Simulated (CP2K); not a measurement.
**B3LYP/6-31G(d) (spherical functions) run of CHClFGeN (SMILES N#[C][GeH]([F])[Cl])**

What is the vertical singlet–triplet gap of CHClFGeN at B3LYP/6-31G* (spherical functions)? 

Program for the calculation: CP2K 2026.2.

11 further runs of the same task are left out: 7 that didn't finish, 4 set aside as unsound or not needed. Runs told in other sessions of the task aren't counted.

## Step 1: The system as given

CHClFGeN has 6 atoms, charge 0, and is taken as a singlet. SMILES: `N#[C][GeH]([F])[Cl]`. The coordinates come from a PBE0-D4/def2-TZVP relaxation.

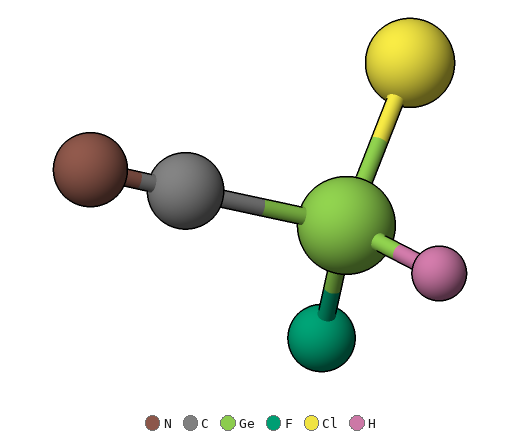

Viewed from a chosen angle; nitrogen brown, carbon grey, germanium green, fluorine teal, chlorine yellow, hydrogen pink.

## Step 2: The energy at B3LYP/6-31G(d) (spherical functions)

File molecule.xyz:

```xyz
6

N     -1.036900    -2.307000     0.030700
C     -0.544000    -1.267300     0.040100
Ge     0.237100     0.477900     0.107700
F      1.896000     0.253800    -0.276600
Cl    -0.627600     1.648100    -1.423900
H      0.117300     1.130400     1.475800
```

File qs.inp:

```
&FORCE_EVAL
    METHOD QUICKSTEP
    &DFT
        BASIS_SET_FILE_NAME ./6_31gs.basis
        POTENTIAL_FILE_NAME POTENTIAL
        CHARGE 0
        MULTIPLICITY 1
        &QS
            METHOD GAPW
            EPS_DEFAULT 1.0E-10
        &END QS
        &MGRID
            CUTOFF 280
            REL_CUTOFF 50
            NGRIDS 4
        &END MGRID
        &POISSON
            PERIODIC NONE
            POISSON_SOLVER MULTIPOLE
        &END POISSON
        &SCF
            SCF_GUESS ATOMIC
            EPS_SCF 1.0E-07
            MAX_SCF 80
            ADDED_MOS 10
            &DIAGONALIZATION
                ALGORITHM STANDARD
            &END DIAGONALIZATION
            &MIXING
                METHOD DIRECT_P_MIXING
                ALPHA 0.4
            &END MIXING
        &END SCF
        &XC
            &XC_FUNCTIONAL
                &HYB_GGA_XC_B3LYP
                &END HYB_GGA_XC_B3LYP
            &END XC_FUNCTIONAL
            &HF
                FRACTION 0.2
                &SCREENING
                    EPS_SCHWARZ 1.0E-10
                    SCREEN_ON_INITIAL_P F
                &END SCREENING
                &INTERACTION_POTENTIAL
                    POTENTIAL_TYPE COULOMB
                &END INTERACTION_POTENTIAL
                &MEMORY
                    MAX_MEMORY 1050
                &END MEMORY
            &END HF
        &END XC
        &PRINT
            &MOMENTS
                PERIODIC F
                REFERENCE COM
                MAX_MOMENT 1
            &END MOMENTS
            &MO ON
                ENERGIES T
                OCCUPATION_NUMBERS T
                NDIGITS 6
                &EACH
                    QS_SCF 0
                &END EACH
                ADD_LAST NUMERIC
            &END MO
            &LOWDIN ON
            &END LOWDIN
            &HIRSHFELD OFF
            &END HIRSHFELD
        &END PRINT
    &END DFT
    &SUBSYS
        &CELL
            ABC [angstrom] 9.9 11 9.9
            PERIODIC NONE
        &END CELL
        &TOPOLOGY
            COORD_FILE_NAME molecule.xyz
            COORD_FILE_FORMAT XYZ
            &CENTER_COORDINATES
            &END CENTER_COORDINATES
        &END TOPOLOGY
        &KIND N
            BASIS_SET 6-31Gs
            POTENTIAL ALL
            LEBEDEV_GRID 194
            RADIAL_GRID 100
        &END KIND
        &KIND C
            BASIS_SET 6-31Gs
            POTENTIAL ALL
            LEBEDEV_GRID 194
            RADIAL_GRID 100
        &END KIND
        &KIND Ge
            BASIS_SET 6-31Gs
            POTENTIAL ALL
            LEBEDEV_GRID 194
            RADIAL_GRID 100
        &END KIND
        &KIND F
            BASIS_SET 6-31Gs
            POTENTIAL ALL
            LEBEDEV_GRID 194
            RADIAL_GRID 100
        &END KIND
        &KIND Cl
            BASIS_SET 6-31Gs
            POTENTIAL ALL
            LEBEDEV_GRID 194
            RADIAL_GRID 100
        &END KIND
        &KIND H
            BASIS_SET 6-31Gs
            POTENTIAL ALL
            LEBEDEV_GRID 194
            RADIAL_GRID 100
        &END KIND
    &END SUBSYS
&END FORCE_EVAL
&GLOBAL
    PROJECT qs
    RUN_TYPE ENERGY
    PRINT_LEVEL MEDIUM
&END GLOBAL
```

Run with:

```sh
$ OMP_NUM_THREADS=1 cp2k.psmp -i qs.inp -o qs.out
```

Standard output:

```text
CP2K| version string:                                       CP2K version 2026.2
[...]
 GLOBAL| Method name                                                        CP2K
[...]
 GLOBAL| Run type                                                         ENERGY
[...]
 DFT| Spin restricted Kohn-Sham (RKS) calculation                            RKS
 DFT| Multiplicity                                                             1
[...]
 DFT| Charge                                                                   0
[...]
 FUNCTIONAL| HYB_GGA_XC_B3LYP:
[...]
 QS| Method:                                                                GAPW
[...]
 QS| Density cutoff [a.u.]:                                                140.0
[...]
 QS| Relative density cutoff [a.u.]:                                        25.0
[...]
                             - Atoms:                                          6
[...]
                             - Spherical basis functions:                     94
[...]
 Number of electrons:                                                         72
[...]
     1 P_Mix/Diag. 0.40E+00   13.9     0.75771741     -2730.9118607335 -2.73E+03
[...]
    20 DIIS/Diag.  0.16E-06    1.8     0.00000008     -2730.3040896353  2.27E-12
  *** SCF run converged in    20 steps ***
[...]
  Overlap energy of the core charge distribution:               0.00004131589349
  Self energy of the core charge distribution:               -916.66392224789263
  Core Hamiltonian energy:                                  -1988.37151173920051
  Hartree energy:                                             217.50842249161943
  Exchange-correlation energy:                                -20.97848194107791
  Hartree-Fock Exchange energy:                               -25.43196862332541
[...]
                     Mulliken Population Analysis
 #  Atom  Element  Kind  Atomic population                           Net charge
       1     N        1          7.187783                             -0.187783
       2     C        2          5.833003                              0.166997
       3     Ge       3         31.598825                              0.401175
       4     F        4          9.365241                             -0.365241
       5     Cl       5         17.097774                             -0.097774
       6     H        6          0.917374                              0.082626
 # Total charge                             72.000000                 -0.000000
[...]
  Dipole moment [Debye]
    X=  0.7024432E-01 Y=  0.2329593E+01 Z=  0.1635101E+01  Total=      2.8470148
 ENERGY| Total FORCE_EVAL ( QS ) energy [hartree]          -2730.304089635285436
[...]
```

It took 50 s on 1 thread of Arm Neoverse V1, shared host; peak memory 0.62 GiB.

## Step 3: The triplet

File job.inp:

```
&GLOBAL
 PROJECT job
 RUN_TYPE ENERGY
 PRINT_LEVEL MEDIUM
&END GLOBAL

&FORCE_EVAL
 METHOD Quickstep
 &DFT
  BASIS_SET_FILE_NAME ./6_31gs.basis
  POTENTIAL_FILE_NAME POTENTIAL
  MULTIPLICITY 3
  UNRESTRICTED_KOHN_SHAM T
  &QS
   METHOD GAPW
   EPS_DEFAULT 1.0E-10
  &END QS
  &MGRID
   CUTOFF 280
   REL_CUTOFF 50
   NGRIDS 4
  &END MGRID
  &POISSON
   PERIODIC NONE
   POISSON_SOLVER MULTIPOLE
  &END POISSON
  &SCF
   SCF_GUESS ATOMIC
   EPS_SCF 1.0E-05
   MAX_SCF 40
   &OT
    MINIMIZER CG
    PRECONDITIONER FULL_ALL
   &END OT
   &OUTER_SCF
    EPS_SCF 1.0E-05
    MAX_SCF 5
   &END OUTER_SCF
  &END SCF
  &XC
   &XC_FUNCTIONAL
    &HYB_GGA_XC_B3LYP
    &END HYB_GGA_XC_B3LYP
   &END XC_FUNCTIONAL
   &HF
    FRACTION 0.2
    &SCREENING
     EPS_SCHWARZ 1.0E-10
    &END SCREENING
    &MEMORY
     MAX_MEMORY 1050
    &END MEMORY
   &END HF
  &END XC
  &PRINT
   &MOMENTS
    PERIODIC F
    REFERENCE COM
    MAX_MOMENT 1
   &END MOMENTS
   &MO_CUBES
    NLUMO 2
    NHOMO -1
    WRITE_CUBE F
   &END MO_CUBES
   &LOWDIN ON
   &END LOWDIN
   &HIRSHFELD OFF
   &END HIRSHFELD
  &END PRINT
 &END DFT
 &SUBSYS
  &CELL
   ABC 9.9 11 9.9
   PERIODIC NONE
  &END CELL
  &COORD
   N     -1.036900    -2.307000     0.030700
   C     -0.544000    -1.267300     0.040100
   Ge     0.237100     0.477900     0.107700
   F      1.896000     0.253800    -0.276600
   Cl    -0.627600     1.648100    -1.423900
   H      0.117300     1.130400     1.475800
  &END COORD
  &TOPOLOGY
   &CENTER_COORDINATES
   &END CENTER_COORDINATES
  &END TOPOLOGY
  &KIND N
   BASIS_SET 6-31Gs
   POTENTIAL ALL
   LEBEDEV_GRID 194
   RADIAL_GRID 100
  &END KIND
  &KIND C
   BASIS_SET 6-31Gs
   POTENTIAL ALL
   LEBEDEV_GRID 194
   RADIAL_GRID 100
  &END KIND
  &KIND Ge
   BASIS_SET 6-31Gs
   POTENTIAL ALL
   LEBEDEV_GRID 194
   RADIAL_GRID 100
  &END KIND
  &KIND F
   BASIS_SET 6-31Gs
   POTENTIAL ALL
   LEBEDEV_GRID 194
   RADIAL_GRID 100
  &END KIND
  &KIND Cl
   BASIS_SET 6-31Gs
   POTENTIAL ALL
   LEBEDEV_GRID 194
   RADIAL_GRID 100
  &END KIND
  &KIND H
   BASIS_SET 6-31Gs
   POTENTIAL ALL
   LEBEDEV_GRID 194
   RADIAL_GRID 100
  &END KIND
 &END SUBSYS
&END FORCE_EVAL
```

Run with:

```sh
$ OMP_NUM_THREADS=1 cp2k.psmp job.inp > job.out
```

Standard output:

```text
CP2K| version string:                                       CP2K version 2026.2
[...]
 GLOBAL| Method name                                                        CP2K
[...]
 GLOBAL| Run type                                                         ENERGY
[...]
 DFT| Spin unrestricted (spin-polarized) Kohn-Sham calculation               UKS
 DFT| Multiplicity                                                             3
[...]
 DFT| Charge                                                                   0
[...]
 FUNCTIONAL| HYB_GGA_XC_B3LYP:
[...]
 QS| Method:                                                                GAPW
[...]
 QS| Density cutoff [a.u.]:                                                140.0
[...]
 QS| Relative density cutoff [a.u.]:                                        25.0
[...]
                             - Atoms:                                          6
[...]
                             - Spherical basis functions:                     94
[...]
 Number of electrons:                                                         37
[...]
     1 OT CG       0.15E+00   15.4     0.24275169     -2629.9358116065 -2.63E+03
[...]
    23 OT CG       0.63E+00    3.2     0.00000790     -2730.0803445159 -2.52E-07
  *** SCF run converged in    23 steps ***
[...]
  Overlap energy of the core charge distribution:               0.00004131589349
  Self energy of the core charge distribution:               -916.66392224789263
  Core Hamiltonian energy:                                  -1988.05643396588448
  Hartree energy:                                             217.40753378476396
  Exchange-correlation energy:                                -21.00048580443314
  Hartree-Fock Exchange energy:                               -25.44636333724674
[...]
                     Mulliken Population Analysis
 #  Atom  Element  Kind  Atomic population (alpha,beta) Net charge  Spin moment
       1     N        1         4.041444     3.098514    -0.139958     0.942930
       2     C        2         3.313967     2.476374     0.209659     0.837593
       3     Ge       3        15.921003    15.765822     0.313175     0.155182
       4     F        4         4.693472     4.670016    -0.363489     0.023456
       5     Cl       5         8.575109     8.523262    -0.098371     0.051847
       6     H        6         0.455004     0.466011     0.078984    -0.011007
 # Total charge and spin       37.000000    35.000000    -0.000000     2.000000
[...]
  Dipole moment [Debye]
    X= -0.5541458E+00 Y=  0.9657347E+00 Z=  0.1539057E+01  Total=      1.8995832
[...]
 HOMO - LUMO gap [eV] :    1.926490
 ENERGY| Total FORCE_EVAL ( QS ) energy [hartree]          -2730.080344515875368
[...]
```

Run time: 5.5 min. Hardware: 1 thread of Arm Neoverse V1, shared host; peak memory 0.78 GiB.

## Step 4: Summary of results

At B3LYP/6-31G* (spherical functions):

| quantity | value |
| --- | --- |
| singlet: total energy | -2730.30409 Eh |
| singlet: dipole moment | 2.85 D |
| singlet: HOMO energy | -9.58 eV |
| singlet: LUMO energy | -1.52 eV |
| singlet: HOMO–LUMO gap | 8.06 eV |
| triplet: total energy | -2730.08034 Eh |
| triplet: dipole moment | 1.90 D |
| triplet: HOMO energy (highest over α and β) | -4.30 eV |
| triplet: ⟨S²⟩ | 2.004 |
| vertical energy of the triplet above the singlet | 6.088 eV |

At this shape the triplet lies 6.09 eV (587 kJ/mol) above the singlet.
